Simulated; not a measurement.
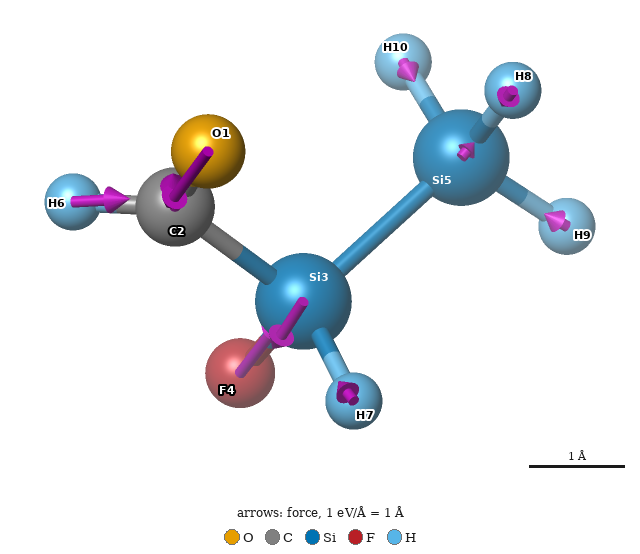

Starting geometry of CH5FOSi2 with the computed forces as purple arrows. Style: ball-and-stick. Shown at a tilt.

The start comes from PBE-D4/def2-SVP.

Computed with an electronic-structure code, RKS PBE0-D4/def2-TZVP.

Input
```yaml
crystal:
  periodic: [false, false, false]
  atoms:
    - {symbol: O, position_ang: [-0.482503, 2.222423, 0.936271]}
    - {symbol: C, position_ang: [-0.340784, 1.138865, 1.478677]}
    - {symbol: Si, position_ang: [0.725216, -0.192981, 0.559715]}
    - {symbol: F, position_ang: [0.840170, -1.567774, 1.464550]}
    - {symbol: Si, position_ang: [-0.311389, -0.667978, -1.500760]}
    - {symbol: H, position_ang: [-0.832569, 0.914724, 2.479563]}
    - {symbol: H, position_ang: [2.103982, 0.386873, 0.395415]}
    - {symbol: H, position_ang: [-0.448601, 0.615262, -2.272439]}
    - {symbol: H, position_ang: [0.505566, -1.652659, -2.291405]}
    - {symbol: H, position_ang: [-1.675987, -1.247955, -1.246686]}
basis:
  gaussian: {orbitals: def2-TZVP}
hamiltonian: {xc: pbe0, dispersion: d4}
relax: {f_tol: 0.005, max_steps: 150}
```

Command:
```bash
dft run in.yaml --threads 4 --pin off --events-out ev --progress --plain --max-ram 10444MiB
```

### Is this structure relaxed? If not, where do the atoms go?

It isn't relaxed: the largest force vector, on O1, is 1.30 eV/Å. The final displacements have little in common with the starting forces (cosine between the two patterns 0.26). Over 10 accepted moves (11 points after the start) the energy falls by 0.065 eV. The largest force component goes from 1.1 to 0.0046 eV/Å. The line search rejected the trial step at point 2 of the run, counted from 0. The largest move after the best rigid fit is that of O1, 0.11 Å. By element the largest moves are O 0.11 Å, H 0.10 Å, F 0.07 Å, C 0.03 Å, Si 0.03 Å. Among the contacts that change: Si3–F4 1.650 → 1.607 Å, C2–H6 1.137 → 1.116 Å, Si3–H7 1.505 → 1.486 Å, C2–Si3 1.938 → 1.921 Å. Cost: 26 s on 4 threads of Intel Xeon Platinum 8488C (shared host).
